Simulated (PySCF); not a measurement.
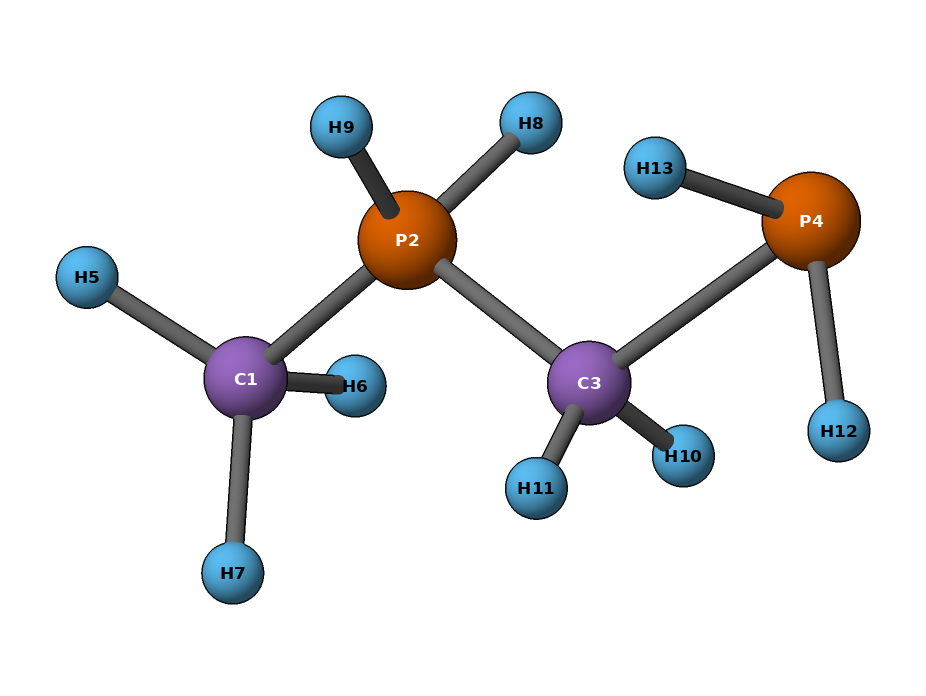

The questions are on isotropic NMR shieldings of the C atoms. State: charge +1, singlet. Geometry: a distorted geometry made from a computed GFN2-xTB structure, not a minimum. Properties computed with GIAO PBE0/pcSseg-1 NMR shielding, non-relativistic, gas phase (PySCF 2.14.0).

List the isotropic NMR shieldings of the C atoms.

| atom | σ (ppm) |
| --- | --- |
| C1 | 157.3 |
| C3 | 180.6 |

Cost: the PBE0/pcSseg-1 NMR shielding run behind this (13 atoms in its input) needed 17 s of wall time on one thread of AMD EPYC 7R43, with a peak memory of 0.59 GiB. The host was shared with other jobs.
